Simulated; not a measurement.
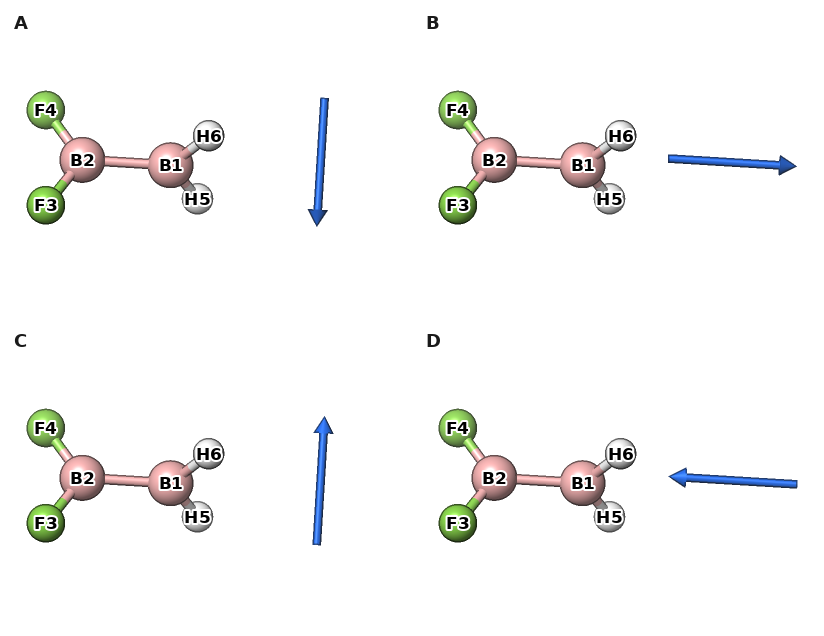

The same molecule four times, each with an arrow. The computed structure is the end point of a PBE0-D4/def2-TZVP optimisation. No frequency run is at hand to confirm it as a minimum. Properties computed with RKS PBE0-D4/def2-TZVP.

Which arrow points along the dipole moment, from the negative to the positive end?

B. The dipole moment is 1.23 D; it points from the side of F3, F4 to the side of H5, H6 (the outermost atoms at the two ends).

Run time: the PBE0-D4/def2-TZVP relaxation behind this (6 atoms in its input) took 12 s of wall time on 2 threads of Arm Neoverse V2. The host was shared, so the time is rough. The program was a development build.
